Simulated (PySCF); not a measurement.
C$_{6}$H$_{8}$P$_{2}$ (SMILES Cc1cpcpc1C)

Input

```
{"job": {"kind": "nmr", "xc": "PBE0", "basis": "pcSseg-1"}, "charge": 0, "multiplicity": 1}
C     -1.181629    -1.460164     0.016554
C      0.058550    -0.608548     0.011704
C      1.277568    -1.270271     0.034610
P      2.891067    -0.644840     0.028428
C      2.629020     1.060781    -0.016309
P      1.169457     1.977550    -0.039104
C     -0.100195     0.776462    -0.014961
C     -1.486810     1.360033    -0.025588
H     -1.779937    -1.267019    -0.873325
H     -0.928395    -2.517095     0.037575
H     -1.798433    -1.236729     0.886469
H      1.237547    -2.354690     0.057874
H      3.534144     1.661921    -0.030781
H     -2.043321     1.032527    -0.904192
H     -2.047978     1.050949     0.856824
H     -1.438256     2.448077    -0.037189
```

Launched as:

```sh
OMP_NUM_THREADS=1 python probes_run.py task.json out
```

Geometry: GFN2-xTB.

These are results of PySCF, PBE0/pcSseg-1, SCF density, gas phase, non-relativistic, not measurements.

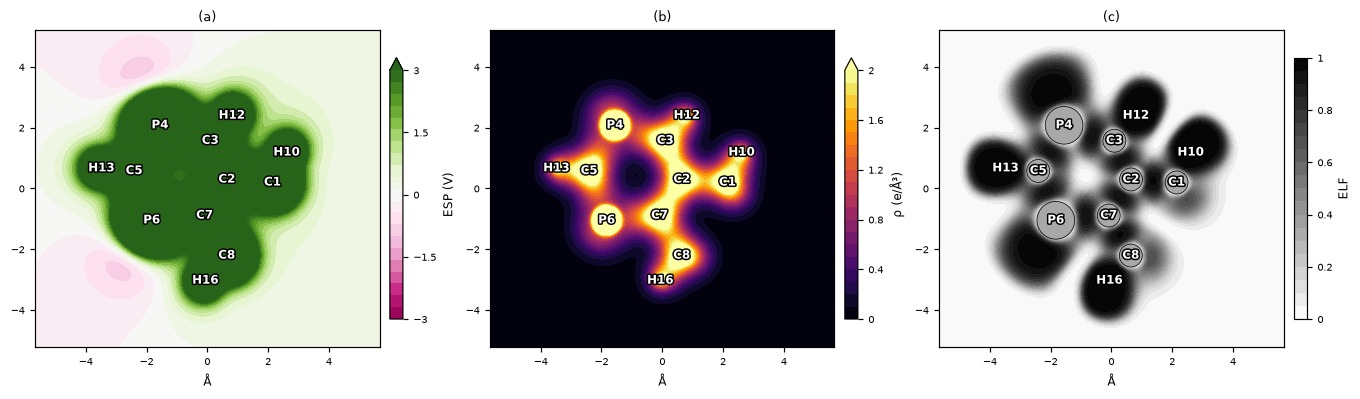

Figure 1. (a) molecular electrostatic potential; (b) electron density; (c) electron localisation function on the plane of atoms C2, C7 and P6. Grey discs cover the atomic cores in the ELF map.

What does the map show?

Answer.
- The section cuts through C, P and H sites.
- C–C (1.39 Å): the density is about 2.1 e/Å³ at the midpoint; the ELF peaks at about 0.95 between the atoms (localised, covalent bonding).
- C–P (1.72 Å): ρ is about 1.3 e/Å³ halfway; the ELF peaks at about 0.95 between the atoms; localised, covalent bonding.
- C–H (1.09 Å): ρ is about 2 e/Å³ halfway; the ELF climbs to about 1 towards the hydrogen, as it does in any bond to H; an ordinary covalent bond to hydrogen.
- C–C (1.50 Å): ρ is about 1.7 e/Å³ halfway; the ELF peaks at about 0.95 between the atoms: a covalent bond.
- The ELF also peaks beside P6 and P4, away from the bonds: lone-pair regions.
- In this plane, outside the dense part of the molecule, the potential is most negative (−0.9 V) near P4.

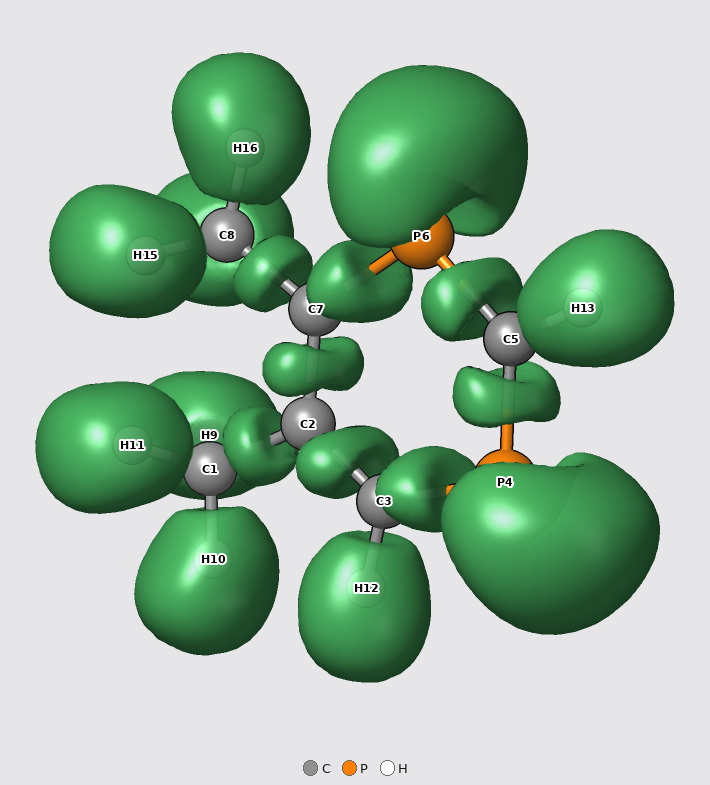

Figure 2. Isosurface of the ELF at 0.75 (green), seen at a tilt. Core shells and regions of very low density are left out.

What do the ELF domains correspond to?

Answer. At this value the surface marks out four regions between bonded C–C atoms (shared pairs), four regions between bonded C–P atoms (shared pairs), eight regions around hydrogen nuclei and two lobes on P, pointing away from the bonds (lone pairs).

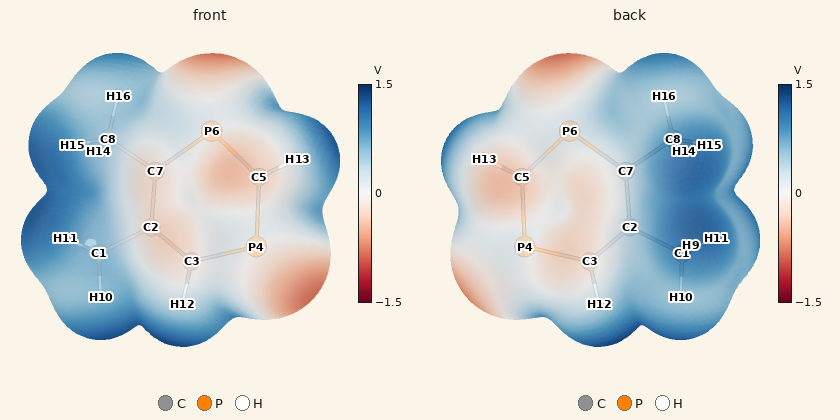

Figure 3. The molecular electrostatic potential painted on the density surface at 0.004 e/bohr³, seen from the front and from behind; the colour scale runs from red (negative) to blue (positive).

Where is the surface potential most negative and most positive?

Answer. The most negative region (about −0.8 V, or −18 kcal/mol for a unit charge) lies over P4 and P6, the most positive (about +1.4 V, or +32 kcal/mol for a unit charge) over H10 and H12.

Cost: the PBE0/pcSseg-1 NMR shielding run behind this (16 atoms in its input) needed 1.8 min of wall time on one thread (processor not recorded).
